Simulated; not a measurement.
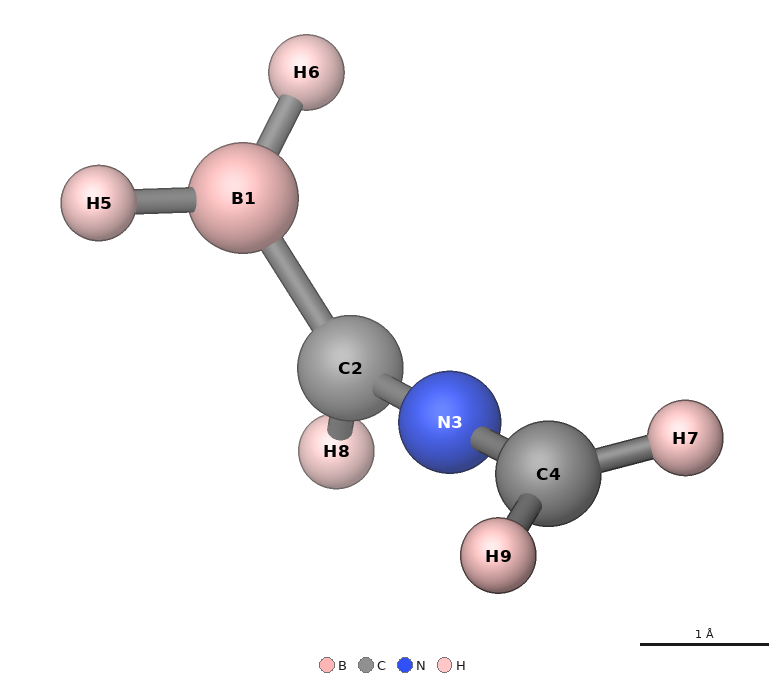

Orthographic view. Depth is shown by fading: the farther an atom, the more it takes the colour of the background. State: charge +1, singlet. The geometry was computed by an optimisation with PBE-D4/def2-SVP. No frequency run is at hand to confirm it as a minimum.

Give the geometry as a Z-matrix, atoms in numerical order, with these reference atoms: 2 to 1; 3 to 2, 1; 4 to 3, 1, 2; 5 to 1, 2, 3; 6 to 1, 5, 2; 7 to 4, 3, 1; 8 to 2, 3, 7; 9 to 4, 7, 3.

```
B  
C    1   1.577
N    2   1.259   1   128.2
C    3   1.258   1   149.8   2   180.0
H    1   1.211   2   118.0   3   -91.9
H    1   1.211   5   123.9   2   175.9
H    4   1.109   3   119.9   1   -90.2
H    2   1.119   3   116.0   7    91.9
H    4   1.109   7   120.3   3   179.6
```

Run time: the calculation behind this (9 atoms in its input) needed 13 s of wall time on 2 threads of Intel Xeon 6975P-C. The host was shared, and the program was a development build.
